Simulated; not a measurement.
# Transmission: linear C chain; HH set into the chain

The transmission of a linear C chain; HH set into the chain, at zero bias (RPBE). The scale is logarithmic. Both spins are treated alike.

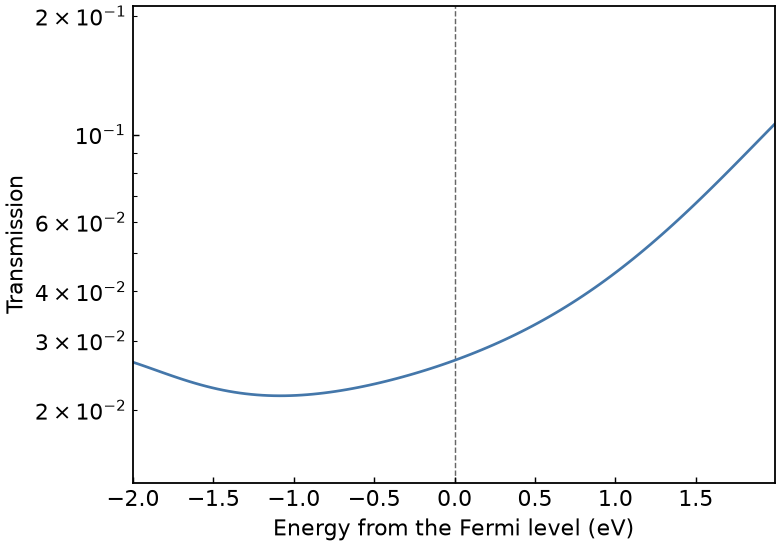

At the Fermi level the lead offers two channels for each spin, of which 0.0267 gets through. That makes a conductance of 0.0267 G₀ (G₀ = 2e²/h). Over the window the transmission spans 0.7 powers of ten, from 0.022 at −1.1 eV to 0.11 at 2.0 eV. The leads are straight, evenly spaced chains, which a free chain of such atoms needn't be.

Values given without a source come from calculations.

Cost of the run (SCF, transmission and DOS, RPBE, HC8, 18 atoms, k-mesh 1×1×6, cutoff 420 eV): 27 s of wall time on 4 threads of Arm Neoverse V1, shared host.
